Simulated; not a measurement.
# Neighbours in KH, shell by shell

KH, cubic, space group F4̄3m (No. 216); a = 6.126 Å. Cell and atoms were relaxed with PBEsol.

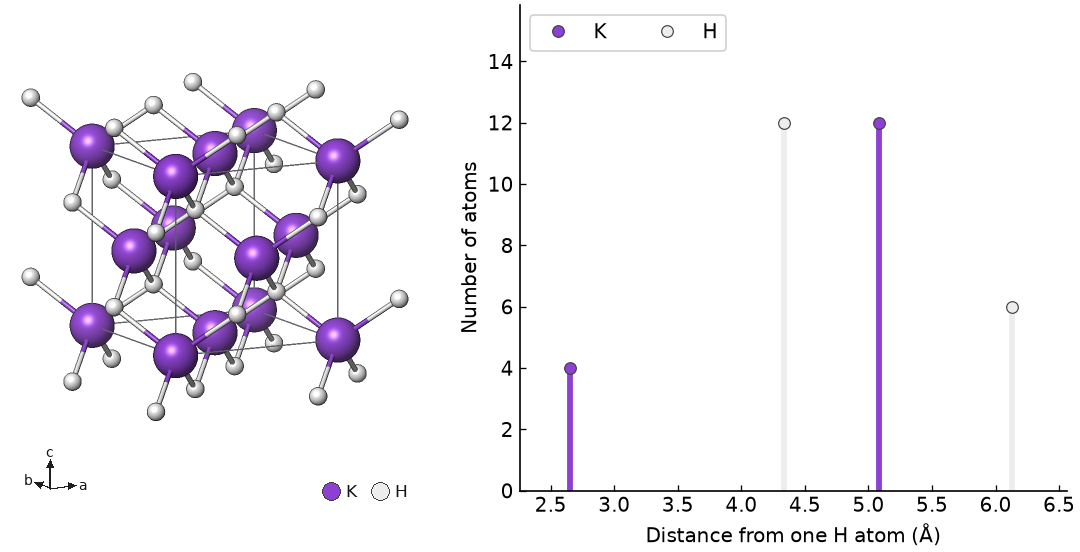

Counting outward from one H, the atoms come in shells: 4 K at 2.65 Å, 12 H at 4.33 Å, 12 K at 5.08 Å and 6 H at 6.13 Å. These are the distances at which a pair distribution function of the crystal peaks. The nearest other H atoms lie 4.33 Å away, 1.63 times as far as the first shell.

| distance (Å) | element | atoms |
| --- | --- | --- |
| 2.653 | K | 4 |
| 4.332 | H | 12 |
| 5.079 | K | 12 |
| 6.126 | H | 6 |

The structure was constructed for the calculation and doesn't come from an experiment.

Cost of the run (cell relaxation, PBEsol, KH, 2 atoms, k-mesh 8×8×8, cutoff 420 eV): 1.6 s of wall time on 4 threads of Intel Xeon Platinum 8488C (Sapphire Rapids), shared host.
